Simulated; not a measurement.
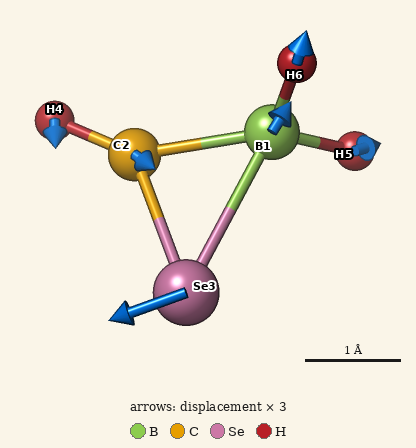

A relaxation of CH3BSe. The starting structure is drawn; blue arrows show the displacements, magnified 3 times. The two geometries are superimposed by the best rigid fit.

Style: ball-and-stick. Shown from a free direction.

It is one of the separated reactants of a reaction.

The calculation used RKS PBE-D4/def2-SVP. Set-up: force threshold 0.03 eV/Å; at most 250 steps.

What did the optimiser do to the structure, and how much energy did it gain?

Answer. Over 5 geometry steps the energy falls by 16.2 kcal/mol. Largest force component: 3.3 eV/Å at the start, 0.021 eV/Å at the end. The largest move after the best rigid fit is that of Se3, 0.30 Å. By element the largest moves are Se 0.30 Å, H 0.13 Å, B 0.13 Å, C 0.11 Å. Some distances before and after: B1–Se3 2.020 → 2.355 Å, C2–Se3 1.882 → 1.787 Å, B1–H5 1.150 → 1.220 Å, C2–H4 1.060 → 1.104 Å. Among the angles between lasting bonds that change: B1–C2–Se3 71.9° → 90.2°, Se3–C2–H4 141.0° → 125.9°, C2–B1–Se3 62.3° → 49.4°.

Time and hardware: the run behind this (6 atoms in its input) took 6.5 s of wall time on 2 threads of Arm Neoverse V2. Command: `dft run in.yaml --threads 2 --pin off --events-out ev --progress --plain --max-ram 4352MiB`. The host was shared with other jobs. The program was a development build.
